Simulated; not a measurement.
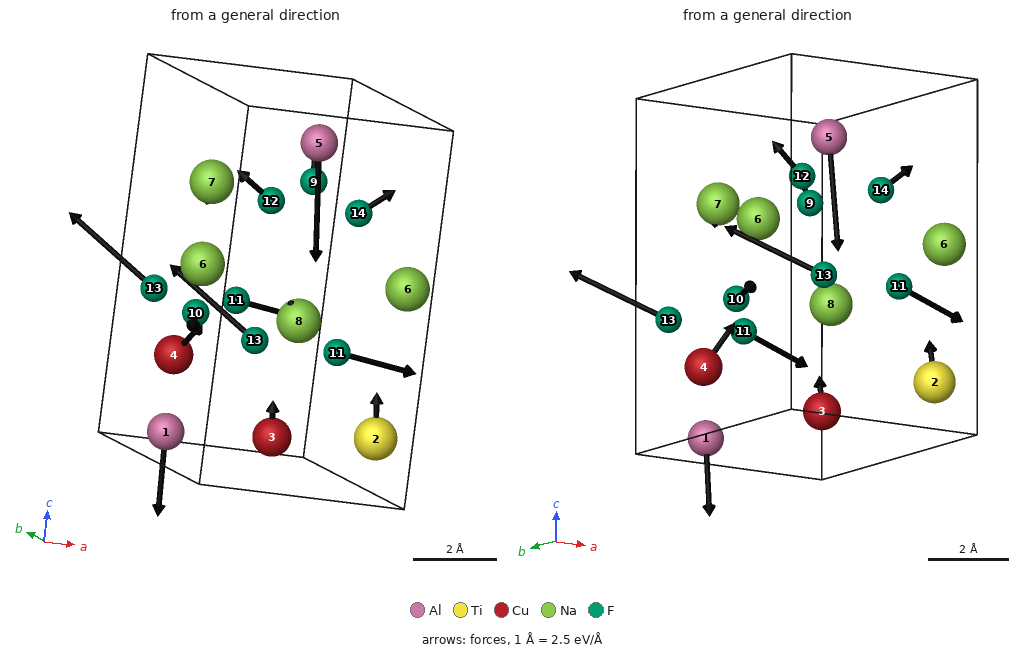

Shown here is a spheres-only view of the crystal, taken from two general directions. One simulation cell is framed, with atoms on its boundary repeated. The arrows are the computed forces on the atoms.

System: Na3TiAl2Cu2F6. Results below were computed with DFT, PAW plane waves, LDA+U; the settings were 420 eV cutoff, Brillouin-zone sampling on a 4×4×2 mesh, Fermi-Dirac smearing of 0.1 eV, U_eff = 5.21 eV on Cu d, collinear spins.

Judging by the arrows, is the geometry relaxed?

Answer. No. The atoms still feel forces of up to about 6.5 eV/Å, far above a usual threshold of 0.01 to 0.03 eV/Å.

Provenance: a stack of two materials, with the atoms shaken; not relaxed. It went into a calculation with the program.

The run behind this (14 atoms in its input) needed 2.2 min on 2 threads (processor not recorded). The program was a development build.
